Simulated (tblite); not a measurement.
Geometry relaxation, with input and output: BSiN$_{2}$H$_{2}$F$_{3}$ (part 1 of 2)

System: BSiN$_{2}$H$_{2}$F$_{3}$, SMILES FB1N[Si](F)(F)N1.
Method: GFN2-xTB geometry optimisation, gas phase (tblite 0.8.0).

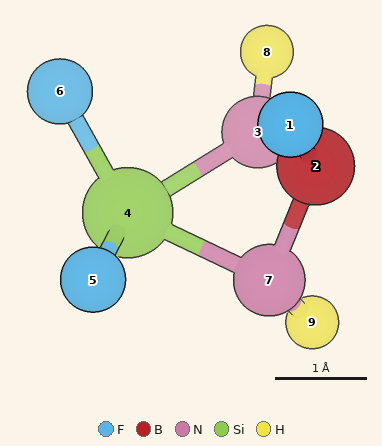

The starting structure (ball-and-stick view, seen at a tilt; atoms are numbered from 1 in the order of the input).

Key numbers

- outcome: converged
- total energy: −660.1908 eV
- hardware: 1 CPU thread, shared host
- wall time: 1.1 s
- peak memory: 0.18 GiB

Input
```
{"job": {"kind": "relax", "xc": "GFN2-xTB", "basis": "xTB"}, "charge": 0, "multiplicity": 1}
F      0.749587     1.975773    -0.092331
B     -0.405209     1.072751    -0.231184
N     -0.867074    -0.060157     0.640829
Si     0.454344    -1.062945     0.107901
F      1.765986    -0.622325    -0.859342
F      1.355228    -0.670059     1.411272
N     -0.448899    -0.144791    -1.094268
H     -1.253024     0.060452     1.548167
H     -1.329698    -0.534277    -1.450616
```

The first line tells a small driver script what to run in tblite; the rest is the geometry in Å.

Run as:
```bash
OMP_NUM_THREADS=1 python <driver script> task.json out
```

Output
```
step      E/eV     max force
  0    -652.47982    6.925
  1    -653.78713    5.021
  2    -655.21671    5.107
  3    -655.93747    3.025
  4    -656.23986    2.466
  5    -656.60916    2.713
  6    -656.74934    1.521
  7    -657.03156    1.285
  8    -657.19308    1.416
  9    -657.38974    1.699
 10    -657.56559    1.887
 11    -657.74858    1.885
 12    -657.94155    1.799
 13    -658.14122    1.711
 14    -658.36306    1.898
 15    -658.59848    1.851
 16    -658.80518    1.554
 17    -658.97487    1.546
 18    -659.16703    1.997
 19    -659.26520    1.776
 20    -659.42637    1.756
 21    -659.61724    1.073
 22    -659.66329    1.598
 23    -659.74286    1.035
 24    -659.80570    1.363
 25    -659.85146    0.945
 26    -659.88441    0.601
 27    -659.91767    0.382
 28    -659.93707    0.470
 29    -659.95608    0.468
 30    -659.98066    0.429
 31    -660.00956    0.546
 32    -660.03959    0.598
 33    -660.06661    0.712
 34    -660.09218    0.634
 35    -660.11858    0.713
 36    -660.13355    0.354
 37    -660.14459    0.340
 38    -660.15346    0.324
 39    -660.16283    0.306
 40    -660.16753    0.243
 41    -660.17356    0.315
 42    -660.17876    0.302
 43    -660.18347    0.224
 44    -660.18608    0.120
 45    -660.18719    0.108
 46    -660.18770    0.071
 47    -660.18804    0.061
 48    -660.18840    0.086
 49    -660.18879    0.087
 50    -660.18920    0.074
 51    -660.18949    0.052
 52    -660.18972    0.044
 53    -660.18989    0.041
 54    -660.19002    0.036
 55    -660.19013    0.030
 56    -660.19026    0.035
 57    -660.19042    0.047
 58    -660.19056    0.038
 59    -660.19063    0.024
 60    -660.19067    0.018
 61    -660.19070    0.018
 62    -660.19073    0.017
 63    -660.19075    0.014
 64    -660.19078    0.014
 65    -660.19081    0.018
 66    -660.19083    0.016
 67    -660.19084    0.007
```

Trajectory as extended XYZ (Å, eV, eV/Å), 35 frames, from step=0 to step=67
```
9
Properties=species:S:1:pos:R:3:forces:R:3 step=0 energy=-652.47982
F     0.7496    1.9758   -0.0923   -3.5080  -1.9270  -0.4100
B    -0.4052    1.0728   -0.2312    2.3980  -1.4720   0.7820
N    -0.8671   -0.0602    0.6408   -0.9940   2.9340   4.1600
Si    0.4543   -1.0629    0.1079    2.7530   0.5670  -0.0440
F     1.7660   -0.6223   -0.8593    0.1730  -1.1170   0.6650
F     1.3552   -0.6701    1.4113    0.4020  -0.8240   0.3860
N    -0.4489   -0.1448   -1.0943   -1.0940   0.9440  -6.7730
H    -1.2530    0.0605    1.5482   -0.7600   0.1340   1.4390
H    -1.3297   -0.5343   -1.4506    0.6300   0.7590  -0.2060
9
Properties=species:S:1:pos:R:3:forces:R:3 step=2 energy=-655.21671
F     0.6130    1.9037   -0.1084   -0.9730   0.1770  -0.0980
B    -0.3231    0.9933   -0.2045   -1.2410  -3.3170  -0.5890
N    -0.8781    0.0371    0.7717    2.0300   0.0020  -0.8520
Si    0.5190   -0.9996    0.0937   -2.6940   4.2010  -1.0850
F     1.7787   -0.6689   -0.8342    1.4410  -0.9850   0.0770
F     1.3746   -0.7075    1.4293    0.5060  -1.2920   0.3980
N    -0.4433   -0.1039   -1.3370    2.7490   0.3990  -0.2900
H    -1.2895    0.0729    1.6341   -0.7060   0.6520   2.7200
H    -1.3299   -0.5127   -1.4643   -1.1120   0.1630  -0.2800
9
Properties=species:S:1:pos:R:3:forces:R:3 step=4 energy=-656.23986
F     0.5171    1.8824   -0.1199   -0.7050   0.2430  -0.2010
B    -0.3296    0.8784   -0.2288   -1.3220   0.5620  -1.1560
N    -0.8455    0.0869    0.8435    0.7870  -0.9030  -0.4710
Si    0.5008   -0.8672    0.0633   -0.4640   1.3750  -0.2840
F     1.8381   -0.7264   -0.8199    0.7350  -0.7790   0.1750
F     1.3936   -0.7720    1.4428   -0.1090  -1.0790  -0.3360
N    -0.4046   -0.0814   -1.4442    0.8320  -0.2160   2.3120
H    -1.3149    0.0967    1.7219    0.2540   0.5040   0.3880
H    -1.3338   -0.4829   -1.4783   -0.0070   0.2910  -0.4260
9
Properties=species:S:1:pos:R:3:forces:R:3 step=6 energy=-656.74934
F     0.4493    1.8969   -0.1371   -0.9830   0.3080  -0.3870
B    -0.4117    0.8965   -0.2863   -0.6990   1.0850   0.8060
N    -0.8119    0.0617    0.8568   -0.3870   0.4020   0.1500
Si    0.5005   -0.7820    0.0529    1.2860  -0.5760   0.3480
F     1.8930   -0.7869   -0.8054   -0.1980  -0.5310   0.2860
F     1.3908   -0.8534    1.4248   -0.0290  -0.8630  -0.1420
N    -0.3732   -0.0942   -1.3676   -0.2330  -0.1330  -0.4330
H    -1.2969    0.1300    1.7482    0.6870   0.2770  -0.2920
H    -1.3186   -0.4542   -1.5057    0.5560   0.0320  -0.3360
9
Properties=species:S:1:pos:R:3:forces:R:3 step=8 energy=-657.19308
F     0.2809    1.9599   -0.1919   -0.7720   1.1700  -0.1960
B    -0.5634    0.9561   -0.2642    0.7400  -1.1550   0.1200
N    -0.7952    0.0831    0.8728   -0.0770   0.5090  -0.0500
Si    0.5777   -0.7154    0.0621   -0.6630  -0.3920  -0.3010
F     1.9459   -0.9032   -0.7687    0.1030  -0.1000  -0.1620
F     1.3941   -1.0289    1.4086   -0.0170  -0.5490   0.4890
N    -0.3344   -0.1044   -1.3488   -0.1570   0.8800   0.3650
H    -1.2205    0.1964    1.7810    0.5060   0.1550   0.0720
H    -1.2639   -0.4293   -1.5704    0.3370  -0.5170  -0.3370
9
Properties=species:S:1:pos:R:3:forces:R:3 step=10 energy=-657.56559
F     0.0260    2.0987   -0.2676   -1.1120   0.6170  -0.0110
B    -0.6762    0.9706   -0.2343    1.6960  -0.2270  -0.7960
N    -0.7739    0.1358    0.8943    0.5540  -0.3890   0.5240
Si    0.6378   -0.6792    0.0649   -0.7850  -0.7760   0.1210
F     2.0060   -1.0405   -0.7345   -0.3600   0.3590  -0.1000
F     1.3868   -1.2595    1.4108   -0.7820   0.1740  -0.3100
N    -0.3032   -0.0607   -1.3195   -0.1700   0.5480   0.5820
H    -1.1051    0.2833    1.8327    0.3720   0.1570   0.2080
H    -1.1769   -0.4340   -1.6665    0.5880  -0.4630  -0.2200
9
Properties=species:S:1:pos:R:3:forces:R:3 step=12 energy=-657.94155
F    -0.2301    2.2416   -0.3305   -1.1820  -0.6570   0.1940
B    -0.6984    0.9756   -0.2261    1.2630   1.0460  -0.7410
N    -0.7339    0.1716    0.9236    1.1120  -0.5460   0.5330
Si    0.6568   -0.6989    0.0749   -0.6420  -0.7540   0.3810
F     2.0305   -1.1332   -0.7110   -0.7240   0.6050  -0.0010
F     1.3488   -1.4394    1.4040   -1.0210   0.5600  -0.6550
N    -0.2903   -0.0033   -1.2817   -0.0130  -0.4670   0.1510
H    -0.9892    0.3606    1.8806    0.3290   0.1350   0.0930
H    -1.0730   -0.4601   -1.7533    0.8770   0.0780   0.0450
9
Properties=species:S:1:pos:R:3:forces:R:3 step=14 energy=-658.36306
F    -0.5040    2.3539   -0.3767   -0.6370  -1.7610   0.3080
B    -0.6546    0.9976   -0.2297   -0.0840   1.6620  -0.0160
N    -0.6524    0.2005    0.9569    1.1510   0.0270   0.0330
Si    0.6264   -0.7613    0.0941   -0.1630  -0.1760   0.3610
F     2.0139   -1.1801   -0.6967   -0.8730   0.5860   0.0830
F     1.2729   -1.5742    1.3857   -0.9010   0.3730  -0.4930
N    -0.2817    0.0342   -1.2462    0.5130  -1.3600  -0.2540
H    -0.8620    0.4319    1.9210    0.3830   0.0270  -0.1200
H    -0.9373   -0.4880   -1.8281    0.6110   0.6220   0.0970
9
Properties=species:S:1:pos:R:3:forces:R:3 step=16 energy=-658.80518
F    -0.8003    2.3829   -0.4028    0.1160  -1.5420   0.1560
B    -0.6055    1.0585   -0.2390   -0.7880  -0.1240   0.3400
N    -0.5116    0.2496    0.9866    0.2550   1.2420  -0.3200
Si    0.5660   -0.8263    0.1203    0.6650   0.1870   0.0190
F     1.9502   -1.1861   -0.6842   -0.4640   0.2970   0.0970
F     1.1441   -1.6924    1.3543   -0.5300  -0.3350   0.1500
N    -0.2449    0.0138   -1.2025    0.0850  -0.4170  -0.0450
H    -0.7059    0.5011    1.9507    0.4650  -0.0480  -0.2230
H    -0.7707   -0.4867   -1.9029    0.1950   0.7400  -0.1740
9
Properties=species:S:1:pos:R:3:forces:R:3 step=18 energy=-659.16703
F    -1.0769    2.2920   -0.4171    0.0240   0.0640  -0.2290
B    -0.6094    1.0879   -0.2412   -0.2500  -1.9690   0.2160
N    -0.3539    0.3754    1.0038    0.1390   0.5650  -0.3540
Si    0.5473   -0.8502    0.1507   -0.0190   0.6510   0.1050
F     1.8770   -1.1801   -0.6650    0.9250  -0.2160  -0.1280
F     0.9821   -1.8294    1.3280   -0.3740  -0.6560   0.4330
N    -0.2046   -0.0220   -1.1723   -0.6800   1.0020   0.7830
H    -0.5347    0.5684    1.9779    0.3540   0.2180  -0.2190
H    -0.6056   -0.4275   -1.9842   -0.1180   0.3410  -0.6070
9
Properties=species:S:1:pos:R:3:forces:R:3 step=20 energy=-659.42637
F    -1.3221    2.2081   -0.4436    0.4030  -0.5680  -0.0650
B    -0.6584    1.0815   -0.2422   -0.0890  -1.2080   0.0300
N    -0.2204    0.4879    1.0150   -0.0370   0.1750   0.0790
Si    0.5550   -0.8286    0.1889    0.6170  -0.4630   0.3880
F     1.8697   -1.2146   -0.6431    0.7100  -0.1830   0.2380
F     0.8434   -1.9855    1.3042   -0.6290   0.4650  -0.4980
N    -0.1924   -0.0221   -1.1401   -1.4850   0.9250  -0.1490
H    -0.3841    0.6437    2.0060    0.2430   0.2870  -0.6120
H    -0.4695   -0.3560   -2.0646    0.2670   0.5700   0.5900
9
Properties=species:S:1:pos:R:3:forces:R:3 step=22 energy=-659.66329
F    -1.4179    2.0481   -0.4512   -0.9290   1.2620  -0.3100
B    -0.7198    0.9961   -0.2433    0.6080  -0.6030   0.7590
N    -0.1065    0.5723    1.0110    0.0550  -0.4090   0.1050
Si    0.5895   -0.7879    0.2203    0.7280  -0.8290  -0.3140
F     1.9048   -1.2246   -0.6150    0.1010   0.1020   0.5160
F     0.7020   -2.0416    1.2676   -0.4150   0.7190  -0.6710
N    -0.2434   -0.0035   -1.1120   -0.3330  -0.8430  -0.5250
H    -0.2887    0.7018    1.9889    0.0670   0.3630  -0.0710
H    -0.3987   -0.2462   -2.0859    0.1180   0.2380   0.5100
9
Properties=species:S:1:pos:R:3:forces:R:3 step=24 energy=-659.80570
F    -1.4815    2.0345   -0.4645    0.2410  -0.4630   0.2330
B    -0.7361    0.9632   -0.2097   -0.2130   0.7530  -0.1970
N    -0.0528    0.5642    1.0001   -0.2930   0.1180   0.4880
Si    0.6155   -0.8072    0.2054   -0.1370   0.3580  -0.8160
F     1.9356   -1.2270   -0.5776    0.5990  -0.0040   0.1270
F     0.6192   -2.0279    1.2194   -0.2720  -0.3740   0.1190
N    -0.2809   -0.0403   -1.1016    0.0190  -0.3480   1.3180
H    -0.2363    0.7524    1.9730    0.2130   0.1450  -0.1820
H    -0.3613   -0.1974   -2.0642   -0.1570  -0.1850  -1.0900
9
Properties=species:S:1:pos:R:3:forces:R:3 step=26 energy=-659.88441
F    -1.5461    1.9845   -0.4685    0.1510  -0.2890   0.2810
B    -0.7695    0.9520   -0.1911    0.3850   0.1850   0.0150
N    -0.0089    0.5876    1.0010   -0.4930   0.1650  -0.3020
Si    0.6364   -0.7974    0.1875   -0.0580  -0.1920   0.0410
F     1.9807   -1.2377   -0.5443    0.3840   0.0960   0.1810
F     0.5330   -2.0544    1.1818   -0.1710   0.1130  -0.2950
N    -0.3074   -0.0732   -1.0736   -0.2550  -0.0220  -0.2290
H    -0.1728    0.8021    1.9625    0.1720   0.1200   0.2290
H    -0.3242   -0.1492   -2.0749   -0.1150  -0.1750   0.0790
9
Properties=species:S:1:pos:R:3:forces:R:3 step=28 energy=-659.93707
F    -1.5595    1.9449   -0.4519   -0.0610   0.0720   0.1920
B    -0.7618    0.9401   -0.1729    0.0730   0.0550  -0.3120
N    -0.0107    0.5955    0.9940    0.0310  -0.1890  -0.0020
Si    0.6476   -0.7958    0.1567    0.1360  -0.1360   0.2440
F     2.0462   -1.2287   -0.5046   -0.1520   0.2800   0.3450
F     0.4626   -2.0462    1.1405   -0.0690   0.0000  -0.2840
N    -0.3491   -0.1097   -1.0691   -0.0050   0.1080  -0.1760
H    -0.1302    0.8427    1.9585    0.1900   0.0500   0.0250
H    -0.3240   -0.1284   -2.0707   -0.1440  -0.2400  -0.0330
9
Properties=species:S:1:pos:R:3:forces:R:3 step=30 energy=-659.98066
F    -1.6017    1.9096   -0.4187    0.1180   0.0520   0.1220
B    -0.7400    0.9433   -0.1829   -0.2550  -0.0600  -0.0970
N     0.0053    0.5997    0.9889    0.1780  -0.1950  -0.0110
Si    0.6469   -0.8036    0.1471   -0.1250   0.3100   0.1510
F     2.0840   -1.1924   -0.4439   -0.1410   0.2220   0.2850
F     0.3775   -2.0589    1.0860   -0.0300  -0.2460  -0.1400
N    -0.3787   -0.1372   -1.0760    0.3030   0.2280   0.0630
H    -0.0561    0.8870    1.9573    0.1350  -0.0700  -0.4000
H    -0.3160   -0.1332   -2.0775   -0.1840  -0.2410   0.0280
9
Properties=species:S:1:pos:R:3:forces:R:3 step=32 energy=-660.03959
F    -1.6333    1.8884   -0.3627    0.1320   0.1760  -0.0730
B    -0.7221    0.9565   -0.2118   -0.2450  -0.3810   0.3910
N     0.0179    0.5902    0.9763    0.0800   0.2640  -0.0510
Si    0.6363   -0.8014    0.1611   -0.3660   0.1040  -0.1540
F     2.1078   -1.1232   -0.3486    0.1270   0.0840   0.1400
F     0.2914   -2.0994    1.0105    0.0100  -0.2180  -0.1330
N    -0.3878   -0.1417   -1.0864    0.4890   0.2000   0.1760
H     0.0389    0.9242    1.9297   -0.0110  -0.0570  -0.3670
H    -0.3279   -0.1792   -2.0877   -0.2170  -0.1720   0.0720
```

Hardware: one thread of Arm Neoverse V1. The machine was shared with other jobs.
